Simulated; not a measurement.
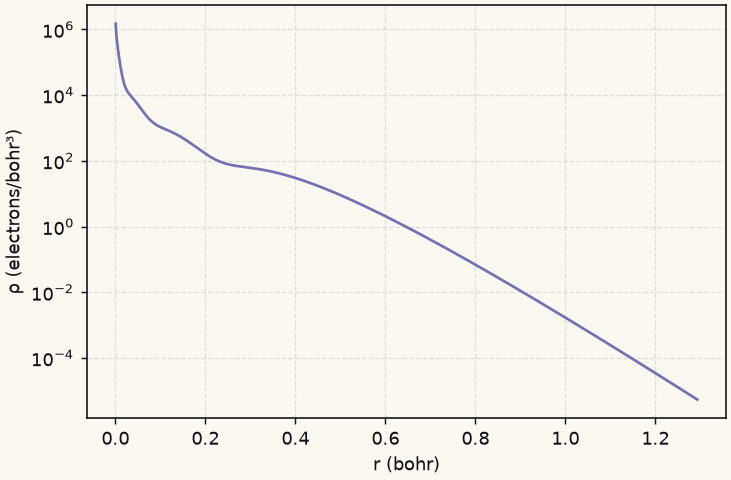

The Po³⁸⁺ ion in the configuration [Kr] 4d10. Computed with the in-house radial solver: scalar-relativistic Kohn-Sham, LDA (Slater exchange, Perdew-Wang correlation), spin-polarised, spherical densities, point nucleus.

The plot shows the electron density ρ(r) on a logarithmic scale.

Read the plot.

Answer. The density falls from 1.5×10⁶ electrons/bohr³ at the inner end (r = 0.00060 bohr) to 0.001 at r = 1.03 bohr, a common measure of the size of an atom or ion. The steps in the slope mark the shells; the radial density has its minima at 0.020, 0.085 and 0.25 bohr.

Cost: the run behind this took 0.31 s on one thread (processor not recorded).
